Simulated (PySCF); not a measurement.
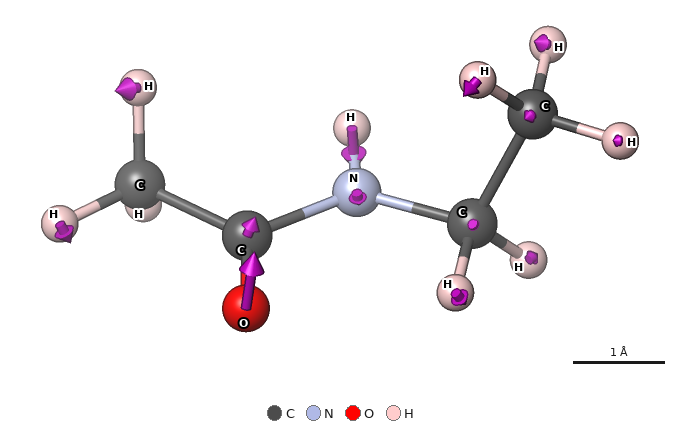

This is a relaxation of C4H9NO. The starting structure is drawn; purple arrows show the displacements, at their true length. The two geometries are superimposed by the best rigid fit.

Style: ball-and-stick. Shown at a tilt.

The start comes from GFN2-xTB. Its atoms were then displaced at random by about 0.01 Å.

The calculation used PySCF 2.14.0, density-fitted response routines, PBE0-D3(BJ)/def2-TZVP geometry optimisation, gas phase. 

### What happened in the run?

The O atom moves most after the best rigid fit: 0.72 Å. Largest moves by element: O 0.72 Å, H 0.59 Å, C 0.25 Å, N 0.21 Å. Near-neighbour distances that change, for instance: C–N 1.396 → 1.356 Å, C–H 1.065 → 1.093 Å, C–C 1.486 → 1.508 Å, C–H 1.110 → 1.093 Å. Among the angles between lasting bonds that change: C–C–O 126.2° → 122.1°, C–C–H 110.4° → 113.4°, C–N–C 124.4° → 121.6°. Among other motions, groups turn about C–C by about 40°, C–N by about 30°. After 15 geometry steps the energy has fallen by 12.2 kJ/mol. Cost: 6.1 min on 1 thread of Arm Neoverse V1 (shared host).
